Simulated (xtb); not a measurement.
# Run report: CH6Sn, geometry relaxation (part 1 of 3)

System: CH6Sn, SMILES [H][Sn]([H])([H])[CH3].
Method: GFN2-xTB (xtb 6.7.1).

The geometry comes from this level: GFN2-xTB.

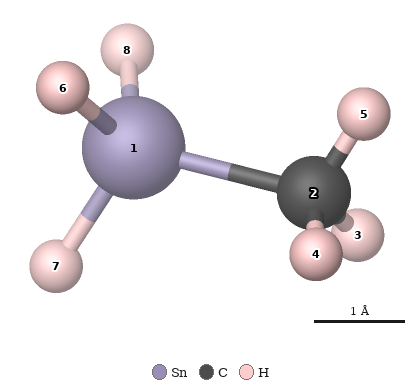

Fig. 1: The input geometry (ball-and-stick view, seen at a tilt; atoms are numbered from 1 in the order of the input). Sticks mark near contacts.

**Input file (input.xyz)**
```
8

Sn    -0.000920     0.003050    -0.985350
C      0.001870    -0.004250     1.160290
H     -1.011380     0.046020     1.542100
H      0.553080     0.847680     1.541410
H      0.465660    -0.908820     1.535730
H      1.538140    -0.016350    -1.601740
H     -0.754420     1.350160    -1.591220
H     -0.792040    -1.317480    -1.601220
```

**File .CHRG**
```
0
```

**File .UHF**
```
0
```

Hardware: 1 thread of Intel Xeon @ 2.60GHz (Ice Lake), 24 GiB of memory available, shared host.

Launched with:
```bash
xtb input.xyz -o vtight > xtb.out
```

**The program's output**
```
* xtb version 6.7.1
   ID    Z sym.   atoms
    1   50 Sn     1
    2    6 C      2
    3    1 H      3-8

           -------------------------------------------------
          |                Calculation Setup                |
           -------------------------------------------------

          program call               : xtb input.xyz -o vtight
          coordinate file            : input.xyz
          omp threads                :                     1

           -------------------------------------------------
          |                 G F N 2 - x T B                 |
           -------------------------------------------------

      * Hamiltonian:
        H0-scaling (s, p, d)           1.850000    2.230000    2.230000
        zeta-weighting                 0.500000
      * Dispersion:
        s8                             2.700000
        a1                             0.520000
        a2                             5.000000
        s9                             5.000000
      * Repulsion:
        kExp                           1.500000    1.000000
        rExp                           1.000000
      * Coulomb:
        alpha                          2.000000
        third order                    shell-resolved
        anisotropic                    true
        a3                             3.000000
        a5                             4.000000
        cn-shift                       1.200000
        cn-exp                         4.000000
        max-rad                        5.000000

          ...................................................
          :                      SETUP                      :
          :.................................................:
          :  # basis functions                  20          :
          :  # atomic orbitals                  19          :
          :  # shells                           11          :
          :  # electrons                        14          :
          :  max. iterations                   250          :
          :  Hamiltonian                  GFN2-xTB          :
          :  restarted?                      false          :
          :  GBSA solvation                  false          :
          :  PC potential                    false          :
          :  electronic temp.          300.0000000     K    :
          :  accuracy                    1.0000000          :
          :  -> integral cutoff          0.2500000E+02      :
          :  -> integral neglect         0.1000000E-07      :
          :  -> SCF convergence          0.1000000E-05 Eh   :
          :  -> wf. convergence          0.1000000E-03 e    :
          :  Broyden damping             0.4000000          :
          :  net charge                          0          :
          :  unpaired electrons                  0          :
          ...................................................

 iter      E             dE          RMSdq      gap      omega  full diag
   1     -7.2573247 -0.725732E+01  0.416E+00    7.17       0.0  T
   2     -7.2873810 -0.300563E-01  0.105E+01    7.43       1.0  T
   3     -7.3142172 -0.268362E-01  0.749E+00    7.53       1.0  T
   4     -7.3232774 -0.906019E-02  0.267E+00    7.45       1.0  T
   5     -7.3268652 -0.358781E-02  0.247E-01    7.43       1.0  T
   6     -7.3268886 -0.234055E-04  0.112E-01    7.43       1.0  T
   7     -7.3268896 -0.100891E-05  0.343E-02    7.43       1.0  T
   8     -7.3268898 -0.166806E-06  0.287E-03    7.43      12.3  T
   9     -7.3268898 -0.348682E-08  0.317E-03    7.43      11.2  T
  10     -7.3268898 -0.277599E-08  0.310E-04    7.43     113.9  T
  11     -7.3268898 -0.885167E-10  0.116E-04    7.43     305.2  T

   *** convergence criteria satisfied after 11 iterations ***

         #    Occupation            Energy/Eh            Energy/eV
      -------------------------------------------------------------
         1        2.0000           -0.7549737             -20.5439
         2        2.0000           -0.5865756             -15.9615
         3        2.0000           -0.4834462             -13.1552
         4        2.0000           -0.4833351             -13.1522
         5        2.0000           -0.4394860             -11.9590
         6        2.0000           -0.4394032             -11.9568
         7        2.0000           -0.4272807             -11.6269 (HOMO)
         8                         -0.1541398              -4.1944 (LUMO)
         9                         -0.1274677              -3.4686
        10                         -0.1272813              -3.4635
        11                         -0.1062510              -2.8912
        12                         -0.0383054              -1.0423
       ...                                ...                  ...
        19                          0.6689702              18.2036
      -------------------------------------------------------------
                  HL-Gap            0.2731410 Eh            7.4325 eV
             Fermi-level           -0.2907102 Eh           -7.9106 eV

 SCC (total)                   0 d,  0 h,  0 min,  0.003 sec
 SCC setup                      ...        0 min,  0.000 sec (  2.288%)
 Dispersion                     ...        0 min,  0.000 sec (  0.915%)
 classical contributions        ...        0 min,  0.000 sec (  0.640%)
 integral evaluation            ...        0 min,  0.000 sec ( 14.298%)
 iterations                     ...        0 min,  0.001 sec ( 55.219%)
 molecular gradient             ...        0 min,  0.001 sec ( 23.682%)
 printout                       ...        0 min,  0.000 sec (  2.659%)

         :::::::::::::::::::::::::::::::::::::::::::::::::::::
         ::                     SUMMARY                     ::
         :::::::::::::::::::::::::::::::::::::::::::::::::::::
         :: total energy              -7.256112478120 Eh    ::
         :: gradient norm              0.000339559364 Eh/a0 ::
         :: HOMO-LUMO gap              7.432544150499 eV    ::
         ::.................................................::
         :: SCC energy                -7.326888492271 Eh    ::
         :: -> isotropic ES            0.001611267923 Eh    ::
         :: -> anisotropic ES          0.001612610345 Eh    ::
         :: -> anisotropic XC          0.003987592477 Eh    ::
         :: -> dispersion             -0.002979995735 Eh    ::
         :: repulsion energy           0.070776014150 Eh    ::
         :: add. restraining           0.000000000000 Eh    ::
         :: total charge              -0.000000000000 e     ::
         :::::::::::::::::::::::::::::::::::::::::::::::::::::

      -----------------------------------------------------------
     |                   =====================                   |
     |                        A N C O P T                        |
     |                   =====================                   |
     |               Approximate Normal Coordinate               |
     |                Rational Function Optimizer                |
      -----------------------------------------------------------
      -----------------------------------------------------------
     |                   =====================                   |
     |                        A N C O P T                        |
     |                   =====================                   |
     |               Approximate Normal Coordinate               |
     |                Rational Function Optimizer                |
      -----------------------------------------------------------

          ...................................................
          :                      SETUP                      :
          :.................................................:
          :   optimization level         verytight          :
          :   max. optcycles                   200          :
          :   ANC micro-cycles                  20          :
          :   degrees of freedom                18          :
          :.................................................:
          :   RF solver                   davidson          :
          :   write xtbopt.log                true          :
          :   linear?                        false          :
          :   energy convergence         0.1000000E-06 Eh   :
          :   grad. convergence          0.2000000E-03 Eh/α :
          :   maxmium RF displ.          1.0000000          :
          :   Hlow (freq-cutoff)         0.1000000E-01      :
          :   Hmax (freq-cutoff)         5.0000000          :
          :   S6 in model hess.         20.0000000          :
          ...................................................

generating ANC from exact Hessian ...
Using Lindh-Hessian (1995)
 Shifting diagonal of input Hessian by    8.3224290391913890E-003
 Lowest  eigenvalues of input Hessian
    0.000000    0.000000    0.000000    0.000000    0.000000    0.000000
    0.010000    0.010021    0.010022    0.011416    0.011917    0.011918
    0.019554    0.019580    0.054743    0.130129    0.130200    0.146287
 Highest eigenvalues
    0.239945    0.250813    0.251039    0.697046    1.082065    1.083528

........................................................................
.............................. CYCLE    1 ..............................
........................................................................

 iter      E             dE          RMSdq      gap      omega  full diag
   1     -7.3268898 -0.732689E+01  0.108E-05    7.43       0.0  T
   2     -7.3268898  0.444089E-14  0.706E-06    7.43    5009.3  T
   3     -7.3268898 -0.115463E-13  0.654E-07    7.43   54064.2  T
     SCC iter.                  ...        0 min,  0.001 sec
     gradient                   ...        0 min,  0.001 sec
 * total energy  :    -7.2561125 Eh     change       -0.6883383E-11 Eh
   gradient norm :     0.0003389 Eh/α   predicted     0.0000000E+00 (-100.00%)
   displ. norm   :     0.0152184 α      lambda       -0.1675392E-05
   maximum displ.:     0.0090116 α      in ANC's #8, #1, #6, ...

........................................................................
.............................. CYCLE    2 ..............................
........................................................................

 iter      E             dE          RMSdq      gap      omega  full diag
   1     -7.3268803 -0.732688E+01  0.499E-02    7.43       0.0  T
   2     -7.3268805 -0.198533E-06  0.275E-02    7.43       1.3  T
   3     -7.3268805  0.147355E-07  0.842E-03    7.43       4.2  T
   4     -7.3268805 -0.368160E-07  0.252E-03    7.43      14.0  T
   5     -7.3268805 -0.404803E-08  0.201E-04    7.43     175.5  T
   6     -7.3268805 -0.328626E-12  0.898E-05    7.43     393.8  T
     SCC iter.                  ...        0 min,  0.000 sec
     gradient                   ...        0 min,  0.001 sec
 * total energy  :    -7.2561107 Eh     change        0.1733233E-05 Eh
   gradient norm :     0.0006505 Eh/α   predicted    -0.8382964E-06 (-148.37%)
   displ. norm   :     0.0102707 α      lambda       -0.3308313E-05
   maximum displ.:     0.0069796 α      in ANC's #8, #6, #1, ...

........................................................................
.............................. CYCLE    3 ..............................
........................................................................

 iter      E             dE          RMSdq      gap      omega  full diag
   1     -7.3268838 -0.732688E+01  0.386E-02    7.43       0.0  T
   2     -7.3268839 -0.119114E-06  0.214E-02    7.43       1.6  T
   3     -7.3268839 -0.820623E-08  0.339E-03    7.43      10.4  T
   4     -7.3268839 -0.149132E-08  0.198E-03    7.43      17.8  T
   5     -7.3268839 -0.337935E-08  0.117E-04    7.43     302.3  T
   6     -7.3268839 -0.187406E-11  0.522E-05    7.43     677.1  T
     SCC iter.                  ...        0 min,  0.000 sec
     gradient                   ...        0 min,  0.001 sec
 * total energy  :    -7.2561133 Eh     change       -0.2581016E-05 Eh
   gradient norm :     0.0001122 Eh/α   predicted    -0.1655630E-05 ( -35.85%)
   displ. norm   :     0.0073599 α      lambda       -0.3166444E-06
   maximum displ.:     0.0064687 α      in ANC's #1, #4, #6, ...

........................................................................
.............................. CYCLE    4 ..............................
........................................................................

 iter      E             dE          RMSdq      gap      omega  full diag
   1     -7.3268916 -0.732689E+01  0.151E-02    7.43       0.0  T
   2     -7.3268916 -0.181602E-08  0.779E-03    7.43       4.5  T
   3     -7.3268915  0.128145E-07  0.585E-03    7.43       6.0  T
   4     -7.3268916 -0.158085E-07  0.666E-04    7.43      53.1  T
   5     -7.3268916 -0.924718E-10  0.267E-04    7.43     132.3  T
     SCC iter.                  ...        0 min,  0.000 sec
     gradient                   ...        0 min,  0.001 sec
 * total energy  :    -7.2561136 Eh     change       -0.2740364E-06 Eh
   gradient norm :     0.0001027 Eh/α   predicted    -0.1592940E-06 ( -41.87%)
   displ. norm   :     0.0063277 α      lambda       -0.2264992E-06
   maximum displ.:     0.0059762 α      in ANC's #1, #6, #4, ...

........................................................................
.............................. CYCLE    5 ..............................
........................................................................

 iter      E             dE          RMSdq      gap      omega  full diag
   1     -7.3268933 -0.732689E+01  0.119E-02    7.43       0.0  T
   2     -7.3268933 -0.196897E-08  0.654E-03    7.43       5.4  T
   3     -7.3268933  0.819007E-08  0.452E-03    7.43       7.8  T
   4     -7.3268933 -0.100757E-07  0.272E-04    7.43     130.0  T
   5     -7.3268933 -0.353246E-10  0.120E-04    7.43     293.4  T
     SCC iter.                  ...        0 min,  0.000 sec
     gradient                   ...        0 min,  0.001 sec
 * total energy  :    -7.2561139 Eh     change       -0.2714501E-06 Eh
   gradient norm :     0.0001027 Eh/α   predicted    -0.1134133E-06 ( -58.22%)
   displ. norm   :     0.0066293 α      lambda       -0.2284541E-06
   maximum displ.:     0.0064575 α      in ANC's #1, #9, #4, ...

........................................................................
.............................. CYCLE    6 ..............................
........................................................................

 iter      E             dE          RMSdq      gap      omega  full diag
   1     -7.3268842 -0.732688E+01  0.501E-03    7.43       0.0  T
   2     -7.3268842 -0.865066E-08  0.368E-03    7.43       9.6  T
   3     -7.3268842 -0.792480E-09  0.193E-03    7.43      18.3  T
   4     -7.3268842 -0.119933E-08  0.340E-04    7.43     103.9  T
   5     -7.3268842 -0.602745E-10  0.524E-04    7.43      67.5  T
     SCC iter.                  ...        0 min,  0.000 sec
     gradient                   ...        0 min,  0.001 sec
 * total energy  :    -7.2561141 Eh     change       -0.2438547E-06 Eh
   gradient norm :     0.0001092 Eh/α   predicted    -0.1159529E-06 ( -52.45%)
   displ. norm   :     0.0058264 α      lambda       -0.1675637E-06
   maximum displ.:     0.0056468 α      in ANC's #1, #4, #10, ...

........................................................................
.............................. CYCLE    7 ..............................
........................................................................

 iter      E             dE          RMSdq      gap      omega  full diag
   1     -7.3268881 -0.732689E+01  0.919E-03    7.43       0.0  T
   2     -7.3268881 -0.862738E-08  0.361E-03    7.43       9.8  T
   3     -7.3268881  0.426299E-10  0.467E-03    7.43       7.6  T
   4     -7.3268881 -0.670592E-08  0.333E-04    7.43     106.1  T
   5     -7.3268881 -0.112165E-09  0.455E-04    7.43      77.7  T
     SCC iter.                  ...        0 min,  0.000 sec
     gradient                   ...        0 min,  0.001 sec
 * total energy  :    -7.2561143 Eh     change       -0.1933269E-06 Eh
   gradient norm :     0.0000838 Eh/α   predicted    -0.8457142E-07 ( -56.25%)
   displ. norm   :     0.0056425 α      lambda       -0.1630709E-06
   maximum displ.:     0.0052377 α      in ANC's #1, #4, #5, ...

........................................................................
.............................. CYCLE    8 ..............................
........................................................................
```

The xtb run behind this (8 atoms in its input) took 0.05 s of wall time on one thread of Intel Xeon at 2.6 GHz (Ice Lake). The machine was shared with other jobs, which can slow a run.
